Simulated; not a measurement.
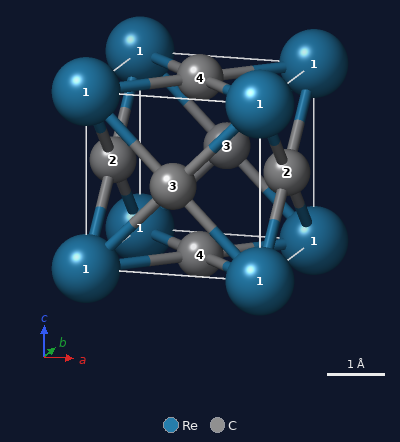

*The structure as given in the input (ball-and-stick view of the cell of the calculation, seen slightly off an axis; atoms are numbered from 1 in the order of the input).*

# Run report: ReC3, single-point calculation

System: ReC3 (Pm-3m, 4 atoms in the cell).
Method: DFT, PBE, plane waves, PAW, no spin polarisation.

The structure was made by swapping elements on the sites of another compound; it need not be a known phase. Figures and captions count atoms from 1; the log counts them from 0 in places.

## Log
```
Engine: dft, x86_64-unknown-linux-gnu
Pseudopotentials: kind: paw
Pseudopotential: Re, paw, valence charge 15, recommended cutoff 420 eV (normal), Re.paw
Pseudopotential: C, paw, valence charge 4, recommended cutoff 420 eV (normal), C.paw
Functional definition: PBE
  parameter kappa = 0.804
  parameter beta = 0.06672455060314922
  exchange = pbe_x(kappa = kappa, mu = beta*pi^2/3)
  correlation = pbe_c(beta = beta)
Crystal: 4 atoms, lattice volume = 33.799 Å³
Basis set: ecut = 420 eV, 691 PW (Γ), exchange–correlation on 48×48×48 points (8 copies of the dense FFT grid, shifted against one another)
Bands: 18, of which v1, the nominal top of the filled ones, is band 14 counted from 1 (13 counted from 0)
Symmetry: 48 space group operations
Space group: Pm-3m (ITA 221), of the structure as read, at distance tolerance 3.2e-5 Å
k-points: 120 of 2744
Non-local potential: Re, projectors of the file, l = 0: 3, l = 1: 2, l = 2: 2, l = 3: 1
Non-local potential: C, projectors of the file, l = 0: 2, l = 1: 2, l = 2: 1
PAW form: soft (Blöchl's): semilocal exchange-correlation on the pseudo side does not see the compensation charge
PAW one-centre angular grid: Re, 590 points (default); XC on 64 Gauss nodes
PAW one-centre angular grid: C, 110 points (default); XC on 64 Gauss nodes
Initial density: superposition of atomic densities (neutral atoms: chi_scale 0, normalization atom), corrected by the library's trained network
Initial wavefunctions: pseudopotential atomic-orbital guess
Functional: x = pbe(κ = 0.804, μ = 0.2195149727645171), c = pbe(β = 0.06672455060314922)
SCF iter   1: F=—  HF=-11609.596267 eV  |F-HF|=—  |Δ(HF+E_count)|=         —  Δρ=1.38e-2  dr2=7.85e-2  ethr=1.77e-3  ⟨swp⟩=5.1  Hψ=10218  notcnv=0
preconditioner: auto → none  [metal: Δε(μ)=0.011 eV  Ē_g=8.776 eV  σ=0.100 eV  W_gap=0.06  n_scr=6 (ndim 8)  ℏωp=27.8 eV  f_vac=0.000  D(μ)=1.85/eV (n_scr^D=18)  sad-step TF]
SCF iter   2: F=—  HF=-11609.593451 eV  |F-HF|=—  |Δ(HF+E_count)|=   2.82e-3  Δρ=8.70e-3  dr2=3.60e-2  ethr=2.91e-4  ⟨swp⟩=1.0  Hψ=3121  notcnv=0
SCF iter   3: F=—  HF=-11609.589477 eV  |F-HF|=—  |Δ(HF+E_count)|=   3.97e-3  Δρ=6.15e-4  dr2=3.05e-5  ethr=1.33e-4  ⟨swp⟩=1.9  Hψ=2604  notcnv=0
SCF iter   4: F=—  HF=-11609.589468 eV  |F-HF|=—  |Δ(HF+E_count)|=   8.93e-6  Δρ=1.28e-4  dr2=7.12e-6  ethr=1.13e-7  ⟨swp⟩=2.3  Hψ=3570  notcnv=0
iter 5 did not close the SCF: its close was put off for the readings that it lacked (scf_convergence_deferred on its scf_iter line)
SCF iter   5: F=-11609.589468 eV  HF=-11609.589468 eV  |F-HF|=1.62e-8  |Δ(HF+E_count)|=   2.27e-7  Δρ=1.19e-5  dr2=1.09e-8  ethr=2.64e-8  ⟨swp⟩=2.3  Hψ=2981  notcnv=0
SCF iter   6: F=-11609.589468 eV  HF=-11609.589468 eV  |F-HF|=6.04e-10  |Δ(HF+E_count)|=   1.78e-8  Δρ=2.02e-6  dr2=1.09e-9  ethr=4.05e-11  ⟨swp⟩=2.5  Hψ=7215  notcnv=0
SCF 1 converged in 6 iterations: F = -11609.589468 eV  dr2 = 1.09e-9
  greatest PAW one-centre occupation: 1.000 electrons in one spin orbital (limit 2), on the Re atom at site 0 (counted from 0), in its partial waves of l = 0
```

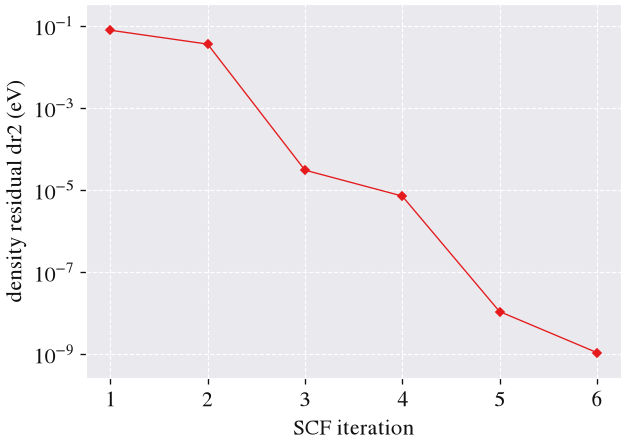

*Convergence of the self-consistent field: density residual dr2 against the SCF iteration.*

The residual falls at every step.

```
SCF converged after 6 iterations
Free energy (F): -11609.589468 eV
Harris-Foulkes:  -11609.589468 eV  (|F-HF|=6.04e-10)
Internal energy: -11609.579784 eV  (E = F + TS)
E sigma→0 (E₀):  -11609.584626 eV
Entropy (-TS):   -0.009684 eV (-2.421 meV/atom)
Fermi energy:    17.942665 eV
--- Per-component energies (eV) ---
  E_band       = -60.802053
  E_kinetic    = 788.970518
  E_local      = -1089.151316  (includes V_loc(G=0)·N_el)
  E_nonlocal   = 132.776026
  E_hartree    = 371.130601
  E_xc         = -544.537474
  E_vxc        = -478.234892  (∫ρ·V_xc dr)
  E_paw        = -8952.392615  (= ΣΔE_a)
  E_vpaw       = -157.422460  (= ΣTr[D̂ρ^β])
  E_aug_tail   = -0.000053  (compensation charges beyond the density's cutoff)
  E_ewald      = -2316.375471
  E_smearing   = -0.009684  (= −TS)
  E_closure    = -0.000000  (closes the sum)
  Σ components = -11609.589468   (vs F -11609.589468, Δ=0.00e0)
--- Forces (eV/Å), atoms counted from 1 ---
  atom   1  Re    -0.00000000     0.00000000     0.00000000
  atom   2  C      0.00000000    -0.00000000     0.00000000
  atom   3  C      0.00000000    -0.00000000    -0.00000000
  atom   4  C      0.00000000    -0.00000000     0.00000000
  max |Σ_I F_I| component: 3.16e-30 eV/Å
--- Stress (GPa, compression-positive) ---
        0.024492       0.000000      -0.000000
        0.000000       0.024492       0.000000
        0.000000       0.000000       0.024492
  P = ⅓ Tr σ = 0.0245 GPa (0.245 kbar)
--- Band table (eV; the first three rows and the last of 120) ---
  k-point 0: bands = ["-63.3125", "-25.1600", "-25.1600", "-25.1600", "0.4431", "8.7932", "8.7932", "12.4580", "12.4580", "12.4580", "16.5730", "16.5730", "16.5730", "18.2971", "18.2971", "18.2971", "18.8338", "18.8338"]
  k-point 1: bands = ["-63.3123", "-25.1674", "-25.1591", "-25.1591", "0.5179", "8.5996", "8.8475", "12.3897", "12.3897", "12.5736", "16.3470", "16.3470", "16.5848", "17.3534", "18.7284", "18.7284", "18.8979", "19.7783"]
  k-point 2: bands = ["-63.3117", "-25.1884", "-25.1569", "-25.1569", "0.7398", "8.0694", "9.0102", "12.1926", "12.1926", "12.9116", "16.0343", "16.0343", "16.2133", "16.6178", "19.0550", "19.6067", "19.6067", "20.9079"]
  k-point 119: bands = ["-63.2994", "-25.2727", "-25.2727", "-25.2727", "6.1335", "6.1335", "6.1335", "9.6467", "11.5258", "11.5258", "11.5258", "18.2512", "18.2512", "20.8166", "20.8166", "20.8166", "21.2289", "22.1706"]
```

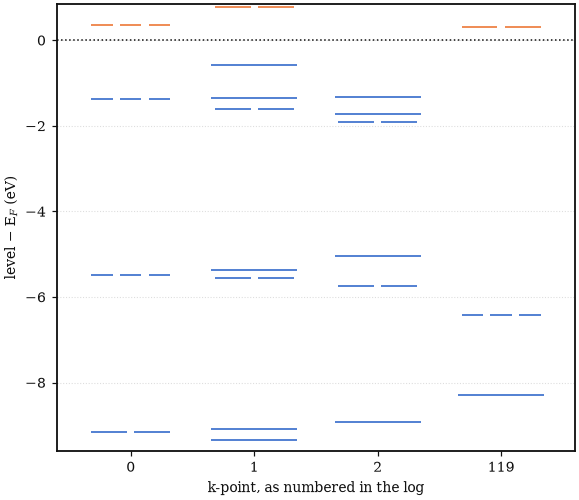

*Kohn–Sham levels near the Fermi level (dotted) at the few k-points that the log prints; levels within 0.02 eV of each other stand side by side.*

The system is metallic on the full mesh.

The run was set up as follows.

## Input
```yaml
crystal:
  lattice:
    - [3.2332159981, 0.0, 0.0]
    - [0.0, 3.2332159981, 0.0]
    - [0.0, 0.0, 3.2332159981]
  atoms:
    - { symbol: Re, position: [0.0, 0.0, 0.0] }
    - { symbol: C, position: [0.0, 0.5, 0.5] }
    - { symbol: C, position: [0.5, 0.0, 0.5] }
    - { symbol: C, position: [0.5, 0.5, 0.0] }
basis:
  ecutwfc: 420
kpoints:
  mp_grid: { grid: [14, 14, 14] }
hamiltonian:
  xc: pbe
scf:
  occupations: { method: gaussian, width: 0.1 }
output:
  forces: true
  eigenvalues: true
  stress: true
accuracy: medium
```

Run as:
```bash
dft run input.yaml --threads 1 --pin off --max-ram 2560MiB --backend cpu --events-out ev --progress --plain --runs-dir out
```

## Results in brief

- outcome: converged
- space group (tolerance 0.01 Å): Pm-3m (221)
- electrons treated: 27
- free energy: −11609.5895 eV
- Fermi energy: 17.943 eV
- gap on the k-point mesh: none (metallic)
- pressure: 0.02 GPa
- largest force (length of the vector): under 0.001 eV/Å
- hardware: 1 thread of Intel Xeon (Granite Rapids), 96 GiB of memory available, shared host
- wall time: 1.9 s
- peak memory: 0.36 GiB

## Notes

Settings chosen away from the usual ones: accuracy set to medium. Spin–orbit coupling is left out, which matters for Re.
